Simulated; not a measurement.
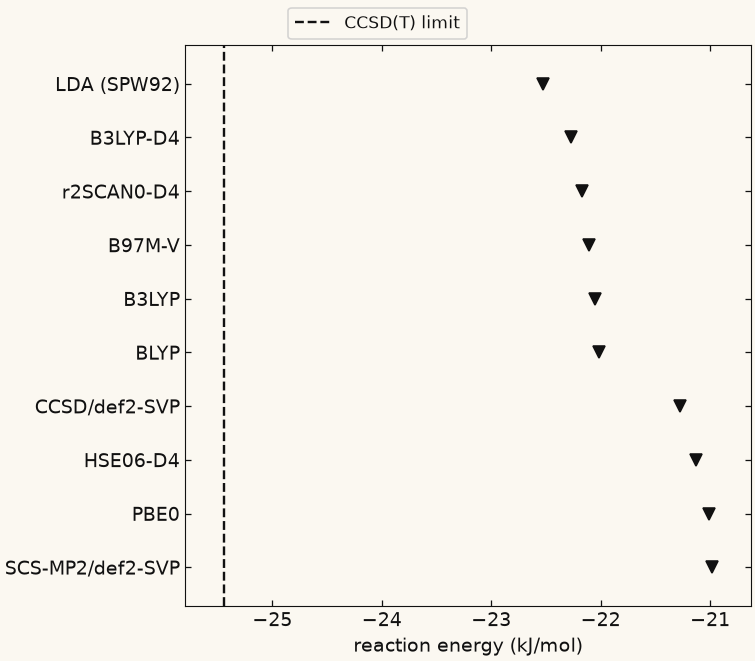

Electronic reaction energy of C₂H₆BFO₂ (COB(F)OC) + CH₈OSi₂ (CO[SiH2][SiH3]) → C₃H₉BO₃ (COB(OC)OC) + Si₂H₅F (F[SiH2][SiH3]) (SMILES in brackets) at several levels (functionals in def2-TZVPP unless a basis is named), isolated molecules at PBE0-D4 triple-zeta geometries, minima by their frequencies, no zero-point or thermal terms. The line is frozen-core CCSD(T) at the basis limit (MP2 extrapolated from triple and quadruple zeta, plus CCSD(T) less MP2 in a smaller set). No dispersion term is added to B3LYP, BLYP and PBE0. The distance of CCSD/def2-SVP and SCS-MP2/def2-SVP to the limit includes basis error.

What do zero-point energy and temperature add?

Answer. Zero-point change 1.6 kJ/mol; at 298.15 K and 1 bar the CCSD(T) limit plus thermal terms gives an enthalpy of reaction of −24.5 and a free energy of −18.0 kJ/mol (harmonic PBE0-D4 modes, ideal gas).

Give the values.

Answer.
| level | kJ/mol | less CCSD(T) limit |
| --- | --- | --- |
| LDA (SPW92) | −22.5 | 2.9 |
| B3LYP-D4 | −22.3 | 3.2 |
| r2SCAN0-D4 | −22.2 | 3.3 |
| B97M-V | −22.1 | 3.3 |
| B3LYP | −22.1 | 3.4 |
| BLYP | −22.0 | 3.4 |
| CCSD/def2-SVP | −21.3 | 4.2 |
| HSE06-D4 | −21.1 | 4.3 |
| PBE0 | −21.0 | 4.4 |
| SCS-MP2/def2-SVP | −21.0 | 4.5 |
| CCSD(T) limit | −25.4 | 0.0 |

Note: one conformer of each flexible molecule.
